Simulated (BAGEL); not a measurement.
**GaH2SBr (SMILES [SH][GaH][Br]) at HF/def2-SVP (density fitting with qzvpp-jkfit)**

Aim: the vertical ionisation energy of GaH2SBr at HF/def2-SVP (density fitting with qzvpp-jkfit), from 2 runs. 

The results are computed with BAGEL 1.2.2.

2 further runs of the same task are left out: 1 that didn't finish, 1 set aside as unsound or not needed.

### Step 1. Starting point

GaH2SBr: 5 atoms, total charge 0, spin state singlet. As SMILES, `[SH][GaH][Br]`. Geometry: a GFN2-xTB relaxation, a rough one for these elements and not checked as a minimum. This is one conformer, not always the lowest.

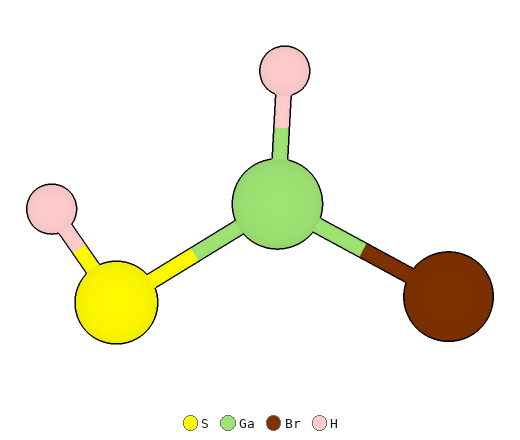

The structure, seen from a chosen angle (sulfur yellow, gallium green, bromine brown, hydrogen pink).

### Step 2. A single-point energy at HF/def2-SVP (density fitting with qzvpp-jkfit)

Input file input.json:

```json
{ "bagel": [

{
  "title": "molecule",
  "basis": "svp",
  "df_basis": "qzvpp-jkfit",
  "angstrom": true,
  "geometry": [
    { "atom": "S", "xyz": [   -1.599360,   -0.436790,   -0.485620 ] },
    { "atom": "Ga", "xyz": [    0.473260,   -0.029060,    0.196350 ] },
    { "atom": "Br", "xyz": [    1.765040,   -1.724230,    1.004850 ] },
    { "atom": "H", "xyz": [   -1.797130,    0.816140,   -0.894170 ] },
    { "atom": "H", "xyz": [    1.158200,    1.373940,    0.178590 ] }
  ]
},
{
  "title": "hf"
},
{
  "title": "print",
  "file": "orbitals.molden",
  "orbitals": true
}

]}
```

Started as:

```bash
BAGEL_NUM_THREADS=1 BAGEL input.json > input.out
```

Log:

```text
* using 1 threads per process

  ===============================================================
  ===============================================================

  *** Geometry ***

  { "atom" : "S", "xyz" : [     -3.022352,     -0.825413,     -0.917689 ] },
  { "atom" : "Ga", "xyz" : [      0.894332,     -0.054915,      0.371048 ] },
  { "atom" : "Br", "xyz" : [      3.335442,     -3.258322,      1.898891 ] },
  { "atom" : "H", "xyz" : [     -3.396084,      1.542281,     -1.689736 ] },
  { "atom" : "H", "xyz" : [      2.188681,      2.596370,      0.337486 ] },

  Number of auxiliary basis functions:      696

  Since a DF basis is specified, we compute 2- and 3-index integrals:
    o Being stored without compression. Storage requirement is 0.047 GB

  Number of basis functions:       92
  Number of electrons      :       84

    * METHOD: MOLECULE                             0.53

  *** RHF ***

  === Nuclear Repulsion ===
   481.4177893980

      * DIIS with orbital gradients will be used.

  === RHF iteration (svp) ===
      0      -4893.71757396          0.00684988           0.27
      1      -4893.76108720          0.00350620           0.26
      2      -4893.76961759          0.00089417           0.26
      3      -4893.77038707          0.00030017           0.26
      4      -4893.77046399          0.00005921           0.26
      5      -4893.77046758          0.00001760           0.26
      6      -4893.77046796          0.00000600           0.26
      7      -4893.77046803          0.00000134           0.27
      8      -4893.77046803          0.00000035           0.26
      9      -4893.77046803          0.00000015           0.26
     10      -4893.77046803          0.00000006           0.26
     11      -4893.77046803          0.00000002           0.26
     12      -4893.77046803          0.00000001           0.26
    * SCF iteration converged.

    * Permanent dipole moment:
           (    0.171262,    -0.871680,     0.261042) a.u.

    * METHOD: HF                                   3.88

    * METHOD: PRINT                                0.01

  ===============================================================
```

Run time: 4.8 s. Hardware: 1 thread of Arm Neoverse V2, shared host; peak memory 0.2 GiB.

### Step 3. The doublet cation

Input file job.json:

```json
{ "bagel" : [

{
  "title" : "molecule",
  "basis" : "svp",
  "df_basis" : "qzvpp-jkfit",
  "angstrom" : "true",
  "geometry" : [
    { "atom" : "S", "xyz" : [      -1.599360,      -0.436790,      -0.485620 ] },
    { "atom" : "Ga", "xyz" : [       0.473260,      -0.029060,       0.196350 ] },
    { "atom" : "Br", "xyz" : [       1.765040,      -1.724230,       1.004850 ] },
    { "atom" : "H", "xyz" : [      -1.797130,       0.816140,      -0.894170 ] },
    { "atom" : "H", "xyz" : [       1.158200,       1.373940,       0.178590 ] }
  ]
},

{ "title" : "uhf", "charge" : 1, "nopen" : 1 },

{ "title" : "print", "file" : "orbitals.molden", "orbitals" : "true" }

]}
```

Started as:

```bash
BAGEL_NUM_THREADS=1 BAGEL job.json > job.out
```

Log:

```text
* using 1 threads per process

  ===============================================================
  ===============================================================

  *** Geometry ***

  { "atom" : "S", "xyz" : [     -3.022352,     -0.825413,     -0.917689 ] },
  { "atom" : "Ga", "xyz" : [      0.894332,     -0.054915,      0.371048 ] },
  { "atom" : "Br", "xyz" : [      3.335442,     -3.258322,      1.898891 ] },
  { "atom" : "H", "xyz" : [     -3.396084,      1.542281,     -1.689736 ] },
  { "atom" : "H", "xyz" : [      2.188681,      2.596370,      0.337486 ] },

  Number of auxiliary basis functions:      696

  Since a DF basis is specified, we compute 2- and 3-index integrals:
    o Being stored without compression. Storage requirement is 0.047 GB

  Number of basis functions:       92
  Number of electrons      :       84

    * METHOD: MOLECULE                             0.53

  *** Open-shell HF ***

  === Nuclear Repulsion ===
   481.4177893980

      * DIIS with orbital gradients will be used.

  === UHF iteration (svp) ===
      0      -4893.34313605          0.01700603           0.52
      1      -4893.41574200          0.00778278           0.51
      2      -4893.42623400          0.00495530           0.52
      3      -4893.42990391          0.00074515           0.51
      4      -4893.43026271          0.00031624           0.51
      5      -4893.43035786          0.00012399           0.51
      6      -4893.43038080          0.00008172           0.52
      7      -4893.43039742          0.00006244           0.52
      8      -4893.43041275          0.00004393           0.52
      9      -4893.43042128          0.00002919           0.52
     10      -4893.43042609          0.00001458           0.52
     11      -4893.43042713          0.00000576           0.50
     12      -4893.43042738          0.00000249           0.52
     13      -4893.43042746          0.00000136           0.52
     14      -4893.43042748          0.00000079           0.52
     15      -4893.43042749          0.00000037           0.52
     16      -4893.43042749          0.00000023           0.51
     17      -4893.43042749          0.00000019           0.51
     18      -4893.43042749          0.00000015           0.52
     19      -4893.43042749          0.00000011           0.52
     20      -4893.43042749          0.00000006           0.51
     21      -4893.43042749          0.00000003           0.51
     22      -4893.43042749          0.00000002           0.51
     23      -4893.43042749          0.00000001           0.52
     24      -4893.43042749          0.00000001           0.52
    * SCF iteration converged.

    * S^2 (UHF) is 0.7601

    * Permanent dipole moment:
           (    2.847733,    -1.660301,     1.412826) a.u.

    * METHOD: UHF                                 13.35

    * METHOD: PRINT                                0.01

  ===============================================================
```

It took 14 s on 1 thread of Arm Neoverse V2, shared host; peak memory 0.2 GiB.

### Step 4. Summary of results

Level: HF/def2-SVP (density fitting with qzvpp-jkfit).

| quantity | value |
| --- | --- |
| singlet GaH2SBr: total energy | -4893.77047 Eh |
| singlet GaH2SBr: dipole moment | 2.35 D |
| singlet GaH2SBr: HOMO energy | -10.67 eV |
| singlet GaH2SBr: LUMO energy | 1.41 eV |
| singlet GaH2SBr: HOMO–LUMO gap | 12.08 eV |
| doublet cation: total energy | -4893.43043 Eh |
| doublet cation: ⟨S²⟩ | 0.760 |
| vertical ionisation energy (to the doublet cation) | 9.253 eV |

In words: The vertical ionisation energy comes to 9.25 eV (893 kJ/mol). −ε(HOMO) before ionisation, 10.67 eV, is 1.41 eV above this ionisation energy.
